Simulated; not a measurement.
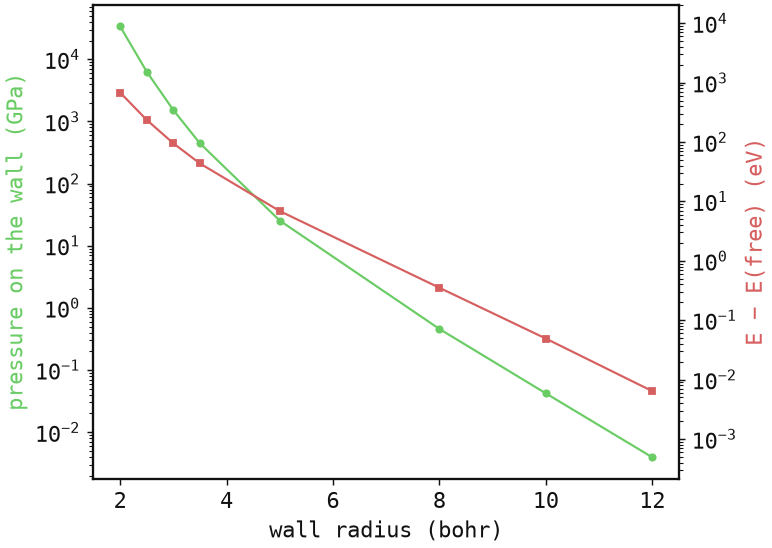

System: a free Es atom, configuration [Rn] 5f11 7s2 (high spin). It is put inside a hard spherical wall of varying radius. Theory: scalar-relativistic Kohn-Sham, PBE, spin-polarised, spherical densities, finite nucleus (computed with the in-house radial solver). The plot shows the pressure on the wall (left axis) and the energy above the free species (right axis).

**How do pressure and energy grow as the wall closes in?**

The pressure grows from 0.0039 GPa at 12 bohr through 25 GPa at 5 bohr to 34000 GPa at 2 bohr, and the energy above the free species from 0.00639 eV through 6.88 eV to 682.3 eV. The pressure is −dE/dV with V = 4πR³/3.

Time and hardware: 10 timed runs behind this took 0.38 to 0.51 s of wall time each (median 0.45 s), on one thread (processor not recorded).
